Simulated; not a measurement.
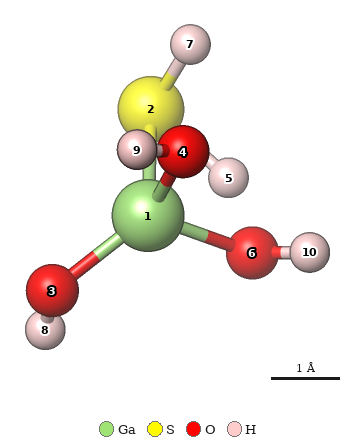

Figure 1. The input geometry (ball-and-stick view, seen at a tilt; atoms are numbered from 1 in the order of the input). Sticks mark near contacts.

GaH₅SO₃: molecular dynamics (part 1 of 3)

GaH₅SO₃, computed with RKS B3LYP/def2-SVP.

It belongs to a series of runs on one base structure; here: dynamics from the highest image of the converged band. Figures and captions count atoms from 1; the log counts them from 0 in places.

### Input file
```yaml
crystal:
  periodic: [false, false, false]
  atoms:
    - { symbol: Ga, position_ang: [-0.419969, -0.259024, -0.222069] }
    - { symbol: S, position_ang: [1.851753, 0.748105, -0.666558] }
    - { symbol: O, position_ang: [-0.863498, -1.664976, -1.239203] }
    - { symbol: O, position_ang: [-1.579352, 1.092388, 0.006167] }
    - { symbol: H, position_ang: [1.517575, 0.186963, 0.72315] }
    - { symbol: O, position_ang: [0.540689, -0.560256, 1.39591] }
    - { symbol: H, position_ang: [1.359358, 1.977774, -0.384882] }
    - { symbol: H, position_ang: [-0.248948, -2.407061, -1.177148] }
    - { symbol: H, position_ang: [-2.298687, 1.088617, -0.638466] }
    - { symbol: H, position_ang: [0.14108, -0.202427, 2.203099] }
basis:
  gaussian: { orbitals: def2-SVP }
hamiltonian:
  xc: b3lyp
md:
  timestep: 0.5
  n_steps: 99
  ensemble: nve
  temperature: 300.0
  initial_velocities: maxwell_boltzmann
  seed: 2361
```

Run as:
```bash
dft run input.yaml --threads 2 --pin off --max-ram 3072MiB --backend cpu --events-out ev --progress --plain --runs-dir out
```

### The program's output
```
Engine: dft, x86_64-unknown-linux-gnu
Functional definition: B3LYP
  parameter a0 = 0.2
  parameter ax = 0.72
  parameter ac = 0.81
  exchange = (1 - a0 - ax)*slater_x + ax*b88_x + a0*exact_x
  correlation = (1 - ac)*vwn_rpa_c + ac*lyp_c
1198 factors; integrals over basis functions are off by at most 3.2e-4 eV
mean field evaluation 1: about -69411.0695 eV, gradient 9.1e1 eV
mean field evaluation 2: about -69370.0083 eV, gradient 1.7e2 eV
mean field evaluation 4: about -69425.0706 eV, gradient 5.8e0 eV
mean field evaluation 8: about -69425.1584 eV, gradient 1.6e-1 eV
mean field evaluation 16: about -69425.1584 eV, gradient 4.9e-5 eV
mean field -69425.15842155 eV, -2551.3275139293 hartree, gradient 4.9e-5 eV, S^2 0.000000; 0 other end points of the search recorded, 0 dependent functions left out
the calculation of the forces begins
reference -69425.15867180 eV, -2551.3275231261 hartree; 38, 38 occupied and 79, 79 virtual orbitals, 1198 factors
md step     0: t =     0.00 fs  T =   300.0 K  F+E_penalty+E_count = -69425.15842155 eV  E_kin = 0.310224 eV  conserved = -69424.84819755 eV  (26 SCF iters)
these checks for a lower state are left out or cut short: starts, cluster_reference, orbital_swaps, neighbouring_geometries, increment
1198 factors; integrals over basis functions are off by at most 3.2e-4 eV
mean field -69425.15291914 eV, -2551.3273117198 hartree, gradient 5.7e-5 eV, S^2 0.000000; 0 other end points of the search recorded, 0 dependent functions left out
the calculation of the forces begins
reference -69425.15316931 eV, -2551.3273209130 hartree; 38, 38 occupied and 79, 79 virtual orbitals, 1198 factors
md step     1: t =     0.50 fs  T =   294.8 K  F+E_penalty+E_count = -69425.15291914 eV  E_kin = 0.304843 eV  conserved = -69424.84807631 eV  (25 SCF iters)
[... from here on the SCF iterations and repeated set-up lines of each step are left out, up to the last step ...]
md step     2: t =     1.00 fs  T =   281.4 K  F+E_penalty+E_count = -69425.13867661 eV  E_kin = 0.290989 eV  conserved = -69424.84768724 eV  (25 SCF iters)
md step     3: t =     1.50 fs  T =   265.5 K  F+E_penalty+E_count = -69425.12175351 eV  E_kin = 0.274517 eV  conserved = -69424.84723634 eV  (25 SCF iters)
md step     4: t =     2.00 fs  T =   253.4 K  F+E_penalty+E_count = -69425.10904936 eV  E_kin = 0.262043 eV  conserved = -69424.84700671 eV  (25 SCF iters)
md step     5: t =     2.50 fs  T =   248.5 K  F+E_penalty+E_count = -69425.10408248 eV  E_kin = 0.256945 eV  conserved = -69424.84713776 eV  (26 SCF iters)
md step     6: t =     3.00 fs  T =   248.9 K  F+E_penalty+E_count = -69425.10492757 eV  E_kin = 0.257420 eV  conserved = -69424.84750749 eV  (26 SCF iters)
md step     7: t =     3.50 fs  T =   249.6 K  F+E_penalty+E_count = -69425.10596855 eV  E_kin = 0.258114 eV  conserved = -69424.84785488 eV  (26 SCF iters)
md step     8: t =     4.00 fs  T =   245.4 K  F+E_penalty+E_count = -69425.10177687 eV  E_kin = 0.253789 eV  conserved = -69424.84798753 eV  (25 SCF iters)
md step     9: t =     4.50 fs  T =   234.2 K  F+E_penalty+E_count = -69425.09008939 eV  E_kin = 0.242212 eV  conserved = -69424.84787750 eV  (25 SCF iters)
md step    10: t =     5.00 fs  T =   217.4 K  F+E_penalty+E_count = -69425.07239052 eV  E_kin = 0.224777 eV  conserved = -69424.84761353 eV  (26 SCF iters)
md step    11: t =     5.50 fs  T =   198.6 K  F+E_penalty+E_count = -69425.05264360 eV  E_kin = 0.205324 eV  conserved = -69424.84731926 eV  (26 SCF iters)
md step    12: t =     6.00 fs  T =   182.1 K  F+E_penalty+E_count = -69425.03537945 eV  E_kin = 0.188279 eV  conserved = -69424.84710084 eV  (26 SCF iters)
md step    13: t =     6.50 fs  T =   171.1 K  F+E_penalty+E_count = -69425.02399208 eV  E_kin = 0.176965 eV  conserved = -69424.84702700 eV  (26 SCF iters)
md step    14: t =     7.00 fs  T =   166.8 K  F+E_penalty+E_count = -69425.01961357 eV  E_kin = 0.172491 eV  conserved = -69424.84712276 eV  (26 SCF iters)
md step    15: t =     7.50 fs  T =   167.7 K  F+E_penalty+E_count = -69425.02072738 eV  E_kin = 0.173367 eV  conserved = -69424.84736054 eV  (26 SCF iters)
md step    16: t =     8.00 fs  T =   170.2 K  F+E_penalty+E_count = -69425.02365044 eV  E_kin = 0.175996 eV  conserved = -69424.84765410 eV  (26 SCF iters)
md step    17: t =     8.50 fs  T =   170.3 K  F+E_penalty+E_count = -69425.02393576 eV  E_kin = 0.176065 eV  conserved = -69424.84787077 eV  (26 SCF iters)
md step    18: t =     9.00 fs  T =   165.0 K  F+E_penalty+E_count = -69425.01846402 eV  E_kin = 0.170589 eV  conserved = -69424.84787537 eV  (26 SCF iters)
md step    19: t =     9.50 fs  T =   154.6 K  F+E_penalty+E_count = -69425.00747320 eV  E_kin = 0.159858 eV  conserved = -69424.84761534 eV  (26 SCF iters)
md step    20: t =    10.00 fs  T =   143.1 K  F+E_penalty+E_count = -69424.99522189 eV  E_kin = 0.148018 eV  conserved = -69424.84720363 eV  (28 SCF iters)
md step    21: t =    10.50 fs  T =   136.6 K  F+E_penalty+E_count = -69424.98814508 eV  E_kin = 0.141250 eV  conserved = -69424.84689543 eV  (26 SCF iters)
md step    22: t =    11.00 fs  T =   139.3 K  F+E_penalty+E_count = -69424.99096786 eV  E_kin = 0.144052 eV  conserved = -69424.84691566 eV  (26 SCF iters)
md step    23: t =    11.50 fs  T =   151.0 K  F+E_penalty+E_count = -69425.00338587 eV  E_kin = 0.156123 eV  conserved = -69424.84726304 eV  (26 SCF iters)
md step    24: t =    12.00 fs  T =   166.7 K  F+E_penalty+E_count = -69425.02008656 eV  E_kin = 0.172376 eV  conserved = -69424.84771102 eV  (26 SCF iters)
md step    25: t =    12.50 fs  T =   180.0 K  F+E_penalty+E_count = -69425.03410361 eV  E_kin = 0.186103 eV  conserved = -69424.84800067 eV  (26 SCF iters)
md step    26: t =    13.00 fs  T =   186.4 K  F+E_penalty+E_count = -69425.04075360 eV  E_kin = 0.192740 eV  conserved = -69424.84801335 eV  (26 SCF iters)
md step    27: t =    13.50 fs  T =   185.5 K  F+E_penalty+E_count = -69425.03957581 eV  E_kin = 0.191784 eV  conserved = -69424.84779176 eV  (27 SCF iters)
md step    28: t =    14.00 fs  T =   180.2 K  F+E_penalty+E_count = -69425.03381376 eV  E_kin = 0.186350 eV  conserved = -69424.84746376 eV  (26 SCF iters)
md step    29: t =    14.50 fs  T =   175.3 K  F+E_penalty+E_count = -69425.02848768 eV  E_kin = 0.181323 eV  conserved = -69424.84716500 eV  (26 SCF iters)
md step    30: t =    15.00 fs  T =   175.3 K  F+E_penalty+E_count = -69425.02824109 eV  E_kin = 0.181241 eV  conserved = -69424.84699979 eV  (26 SCF iters)
md step    31: t =    15.50 fs  T =   182.4 K  F+E_penalty+E_count = -69425.03565340 eV  E_kin = 0.188630 eV  conserved = -69424.84702342 eV  (26 SCF iters)
md step    32: t =    16.00 fs  T =   196.4 K  F+E_penalty+E_count = -69425.05033822 eV  E_kin = 0.203104 eV  conserved = -69424.84723416 eV  (26 SCF iters)
md step    33: t =    16.50 fs  T =   214.1 K  F+E_penalty+E_count = -69425.06898455 eV  E_kin = 0.221417 eV  conserved = -69424.84756778 eV  (26 SCF iters)
md step    34: t =    17.00 fs  T =   230.7 K  F+E_penalty+E_count = -69425.08641779 eV  E_kin = 0.238517 eV  conserved = -69424.84790037 eV  (26 SCF iters)
md step    35: t =    17.50 fs  T =   241.3 K  F+E_penalty+E_count = -69425.09758331 eV  E_kin = 0.249508 eV  conserved = -69424.84807564 eV  (26 SCF iters)
md step    36: t =    18.00 fs  T =   243.7 K  F+E_penalty+E_count = -69425.09995949 eV  E_kin = 0.251985 eV  conserved = -69424.84797452 eV  (26 SCF iters)
md step    37: t =    18.50 fs  T =   239.5 K  F+E_penalty+E_count = -69425.09529878 eV  E_kin = 0.247687 eV  conserved = -69424.84761224 eV  (26 SCF iters)
md step    38: t =    19.00 fs  T =   234.1 K  F+E_penalty+E_count = -69425.08925288 eV  E_kin = 0.242064 eV  conserved = -69424.84718880 eV  (26 SCF iters)
md step    39: t =    19.50 fs  T =   233.3 K  F+E_penalty+E_count = -69425.08827136 eV  E_kin = 0.241284 eV  conserved = -69424.84698748 eV  (26 SCF iters)
md step    40: t =    20.00 fs  T =   240.1 K  F+E_penalty+E_count = -69425.09539575 eV  E_kin = 0.248247 eV  conserved = -69424.84714860 eV  (26 SCF iters)
md step    41: t =    20.50 fs  T =   252.1 K  F+E_penalty+E_count = -69425.10820431 eV  E_kin = 0.260659 eV  conserved = -69424.84754483 eV  (26 SCF iters)
md step    42: t =    21.00 fs  T =   263.8 K  F+E_penalty+E_count = -69425.12066781 eV  E_kin = 0.272766 eV  conserved = -69424.84790198 eV  (28 SCF iters)
md step    43: t =    21.50 fs  T =   270.0 K  F+E_penalty+E_count = -69425.12721930 eV  E_kin = 0.279198 eV  conserved = -69424.84802122 eV  (27 SCF iters)
md step    44: t =    22.00 fs  T =   268.8 K  F+E_penalty+E_count = -69425.12583093 eV  E_kin = 0.277950 eV  conserved = -69424.84788121 eV  (26 SCF iters)
md step    45: t =    22.50 fs  T =   262.0 K  F+E_penalty+E_count = -69425.11848285 eV  E_kin = 0.270893 eV  conserved = -69424.84758962 eV  (26 SCF iters)
md step    46: t =    23.00 fs  T =   253.7 K  F+E_penalty+E_count = -69425.10959942 eV  E_kin = 0.262309 eV  conserved = -69424.84729019 eV  (26 SCF iters)
md step    47: t =    23.50 fs  T =   248.3 K  F+E_penalty+E_count = -69425.10381610 eV  E_kin = 0.256715 eV  conserved = -69424.84710136 eV  (26 SCF iters)
md step    48: t =    24.00 fs  T =   248.5 K  F+E_penalty+E_count = -69425.10407489 eV  E_kin = 0.256983 eV  conserved = -69424.84709233 eV  (26 SCF iters)
md step    49: t =    24.50 fs  T =   254.6 K  F+E_penalty+E_count = -69425.11050222 eV  E_kin = 0.263229 eV  conserved = -69424.84727358 eV  (26 SCF iters)
md step    50: t =    25.00 fs  T =   263.7 K  F+E_penalty+E_count = -69425.12024753 eV  E_kin = 0.272655 eV  conserved = -69424.84759237 eV  (26 SCF iters)
md step    51: t =    25.50 fs  T =   271.2 K  F+E_penalty+E_count = -69425.12836528 eV  E_kin = 0.280433 eV  conserved = -69424.84793210 eV  (26 SCF iters)
md step    52: t =    26.00 fs  T =   272.3 K  F+E_penalty+E_count = -69425.12970997 eV  E_kin = 0.281579 eV  conserved = -69424.84813102 eV  (26 SCF iters)
md step    53: t =    26.50 fs  T =   264.4 K  F+E_penalty+E_count = -69425.12146721 eV  E_kin = 0.273422 eV  conserved = -69424.84804548 eV  (26 SCF iters)
md step    54: t =    27.00 fs  T =   249.1 K  F+E_penalty+E_count = -69425.10527748 eV  E_kin = 0.257620 eV  conserved = -69424.84765796 eV  (26 SCF iters)
md step    55: t =    27.50 fs  T =   232.2 K  F+E_penalty+E_count = -69425.08732172 eV  E_kin = 0.240162 eV  conserved = -69424.84715952 eV  (26 SCF iters)
md step    56: t =    28.00 fs  T =   220.9 K  F+E_penalty+E_count = -69425.07529836 eV  E_kin = 0.228427 eV  conserved = -69424.84687146 eV  (26 SCF iters)
md step    57: t =    28.50 fs  T =   219.1 K  F+E_penalty+E_count = -69425.07360554 eV  E_kin = 0.226610 eV  conserved = -69424.84699573 eV  (26 SCF iters)
md step    58: t =    29.00 fs  T =   225.3 K  F+E_penalty+E_count = -69425.08037060 eV  E_kin = 0.232940 eV  conserved = -69424.84743039 eV  (26 SCF iters)
md step    59: t =    29.50 fs  T =   233.1 K  F+E_penalty+E_count = -69425.08893688 eV  E_kin = 0.241068 eV  conserved = -69424.84786840 eV  (26 SCF iters)
md step    60: t =    30.00 fs  T =   236.3 K  F+E_penalty+E_count = -69425.09242090 eV  E_kin = 0.244363 eV  conserved = -69424.84805741 eV  (26 SCF iters)
md step    61: t =    30.50 fs  T =   231.8 K  F+E_penalty+E_count = -69425.08760707 eV  E_kin = 0.239662 eV  conserved = -69424.84794497 eV  (26 SCF iters)
md step    62: t =    31.00 fs  T =   220.8 K  F+E_penalty+E_count = -69425.07593695 eV  E_kin = 0.228301 eV  conserved = -69424.84763611 eV  (26 SCF iters)
md step    63: t =    31.50 fs  T =   207.7 K  F+E_penalty+E_count = -69425.06202465 eV  E_kin = 0.214737 eV  conserved = -69424.84728717 eV  (26 SCF iters)
md step    64: t =    32.00 fs  T =   197.5 K  F+E_penalty+E_count = -69425.05124251 eV  E_kin = 0.204210 eV  conserved = -69424.84703225 eV  (28 SCF iters)
md step    65: t =    32.50 fs  T =   194.0 K  F+E_penalty+E_count = -69425.04756197 eV  E_kin = 0.200607 eV  conserved = -69424.84695536 eV  (26 SCF iters)
md step    66: t =    33.00 fs  T =   198.3 K  F+E_penalty+E_count = -69425.05217874 eV  E_kin = 0.205098 eV  conserved = -69424.84708076 eV  (26 SCF iters)
md step    67: t =    33.50 fs  T =   208.6 K  F+E_penalty+E_count = -69425.06312114 eV  E_kin = 0.215754 eV  conserved = -69424.84736677 eV  (26 SCF iters)
md step    68: t =    34.00 fs  T =   220.7 K  F+E_penalty+E_count = -69425.07594972 eV  E_kin = 0.228247 eV  conserved = -69424.84770260 eV  (26 SCF iters)
md step    69: t =    34.50 fs  T =   229.8 K  F+E_penalty+E_count = -69425.08554977 eV  E_kin = 0.237623 eV  conserved = -69424.84792706 eV  (26 SCF iters)
md step    70: t =    35.00 fs  T =   232.8 K  F+E_penalty+E_count = -69425.08864898 eV  E_kin = 0.240757 eV  conserved = -69424.84789223 eV  (26 SCF iters)
md step    71: t =    35.50 fs  T =   230.6 K  F+E_penalty+E_count = -69425.08601020 eV  E_kin = 0.238438 eV  conserved = -69424.84757225 eV  (26 SCF iters)
md step    72: t =    36.00 fs  T =   227.8 K  F+E_penalty+E_count = -69425.08267019 eV  E_kin = 0.235527 eV  conserved = -69424.84714288 eV  (27 SCF iters)
md step    73: t =    36.50 fs  T =   230.4 K  F+E_penalty+E_count = -69425.08518007 eV  E_kin = 0.238275 eV  conserved = -69424.84690548 eV  (27 SCF iters)
md step    74: t =    37.00 fs  T =   241.8 K  F+E_penalty+E_count = -69425.09711599 eV  E_kin = 0.250068 eV  conserved = -69424.84704843 eV  (26 SCF iters)
md step    75: t =    37.50 fs  T =   260.0 K  F+E_penalty+E_count = -69425.11632632 eV  E_kin = 0.268853 eV  conserved = -69424.84747372 eV  (26 SCF iters)
md step    76: t =    38.00 fs  T =   279.0 K  F+E_penalty+E_count = -69425.13635655 eV  E_kin = 0.288464 eV  conserved = -69424.84789293 eV  (26 SCF iters)
md step    77: t =    38.50 fs  T =   292.7 K  F+E_penalty+E_count = -69425.15071251 eV  E_kin = 0.302640 eV  conserved = -69424.84807239 eV  (26 SCF iters)
md step    78: t =    39.00 fs  T =   298.3 K  F+E_penalty+E_count = -69425.15645249 eV  E_kin = 0.308487 eV  conserved = -69424.84796577 eV  (27 SCF iters)
md step    79: t =    39.50 fs  T =   297.2 K  F+E_penalty+E_count = -69425.15504119 eV  E_kin = 0.307365 eV  conserved = -69424.84767586 eV  (27 SCF iters)
md step    80: t =    40.00 fs  T =   293.5 K  F+E_penalty+E_count = -69425.15089081 eV  E_kin = 0.303540 eV  conserved = -69424.84735069 eV  (27 SCF iters)
md step    81: t =    40.50 fs  T =   292.0 K  F+E_penalty+E_count = -69425.14906818 eV  E_kin = 0.301952 eV  conserved = -69424.84711588 eV  (27 SCF iters)
md step    82: t =    41.00 fs  T =   296.1 K  F+E_penalty+E_count = -69425.15326912 eV  E_kin = 0.306219 eV  conserved = -69424.84704984 eV  (26 SCF iters)
md step    83: t =    41.50 fs  T =   306.9 K  F+E_penalty+E_count = -69425.16453166 eV  E_kin = 0.317355 eV  conserved = -69424.84717647 eV  (27 SCF iters)
md step    84: t =    42.00 fs  T =   322.4 K  F+E_penalty+E_count = -69425.18084167 eV  E_kin = 0.333380 eV  conserved = -69424.84746155 eV  (26 SCF iters)
md step    85: t =    42.50 fs  T =   338.4 K  F+E_penalty+E_count = -69425.19770740 eV  E_kin = 0.349898 eV  conserved = -69424.84780941 eV  (26 SCF iters)
md step    86: t =    43.00 fs  T =   349.7 K  F+E_penalty+E_count = -69425.20971782 eV  E_kin = 0.361643 eV  conserved = -69424.84807521 eV  (28 SCF iters)
md step    87: t =    43.50 fs  T =   352.7 K  F+E_penalty+E_count = -69425.21283419 eV  E_kin = 0.364723 eV  conserved = -69424.84811136 eV  (26 SCF iters)
md step    88: t =    44.00 fs  T =   347.0 K  F+E_penalty+E_count = -69425.20663446 eV  E_kin = 0.358780 eV  conserved = -69424.84785476 eV  (27 SCF iters)
md step    89: t =    44.50 fs  T =   336.3 K  F+E_penalty+E_count = -69425.19516625 eV  E_kin = 0.347754 eV  conserved = -69424.84741272 eV  (26 SCF iters)
md step    90: t =    45.00 fs  T =   327.0 K  F+E_penalty+E_count = -69425.18521154 eV  E_kin = 0.338167 eV  conserved = -69424.84704470 eV  (26 SCF iters)
md step    91: t =    45.50 fs  T =   324.3 K  F+E_penalty+E_count = -69425.18236567 eV  E_kin = 0.335378 eV  conserved = -69424.84698763 eV  (26 SCF iters)
md step    92: t =    46.00 fs  T =   329.1 K  F+E_penalty+E_count = -69425.18752965 eV  E_kin = 0.340271 eV  conserved = -69424.84725849 eV  (26 SCF iters)
md step    93: t =    46.50 fs  T =   337.5 K  F+E_penalty+E_count = -69425.19663051 eV  E_kin = 0.348982 eV  conserved = -69424.84764895 eV  (26 SCF iters)
md step    94: t =    47.00 fs  T =   344.0 K  F+E_penalty+E_count = -69425.20366520 eV  E_kin = 0.355753 eV  conserved = -69424.84791248 eV  (26 SCF iters)
md step    95: t =    47.50 fs  T =   344.7 K  F+E_penalty+E_count = -69425.20441985 eV  E_kin = 0.356486 eV  conserved = -69424.84793383 eV  (26 SCF iters)
md step    96: t =    48.00 fs  T =   339.0 K  F+E_penalty+E_count = -69425.19834432 eV  E_kin = 0.350595 eV  conserved = -69424.84774957 eV  (27 SCF iters)
md step    97: t =    48.50 fs  T =   329.4 K  F+E_penalty+E_count = -69425.18812863 eV  E_kin = 0.340655 eV  conserved = -69424.84747362 eV  (26 SCF iters)
md step    98: t =    49.00 fs  T =   319.9 K  F+E_penalty+E_count = -69425.17799653 eV  E_kin = 0.330772 eV  conserved = -69424.84722455 eV  (26 SCF iters)
these checks for a lower state are left out or cut short: starts, cluster_reference, orbital_swaps, neighbouring_geometries, increment
1198 factors; integrals over basis functions are off by at most 5.0e-4 eV
mean field -69425.17182920 eV, -2551.3280066514 hartree, gradient 7.0e-5 eV, S^2 0.000000; 0 other end points of the search recorded, 0 dependent functions left out
the calculation of the forces begins
reference -69425.17208874 eV, -2551.3280161895 hartree; 38, 38 occupied and 79, 79 virtual orbitals, 1198 factors
1198 factors; integrals over basis functions are off by at most 5.0e-4 eV
mean field -69425.17182920 eV, -2551.3280066514 hartree, gradient 7.0e-5 eV, S^2 0.000000; 1 other end points of the search recorded, 0 dependent functions left out
the calculation of the forces begins
reference -69425.17208874 eV, -2551.3280161895 hartree; 38, 38 occupied and 79, 79 virtual orbitals, 1198 factors
md step    99: t =    49.50 fs  T =   314.0 K  F+E_penalty+E_count = -69425.17182920 eV  E_kin = 0.324739 eV  conserved = -69424.84709051 eV  (29 SCF iters)
```

Run time: the B3LYP/def2-SVP dynamics run behind this (10 atoms in its input) took 9.1 min of wall time on 2 threads of Intel Xeon Platinum 8259CL (Skylake/Cascade Lake), with a peak memory of 0.33 GiB. The host was shared, and the program was a development build.
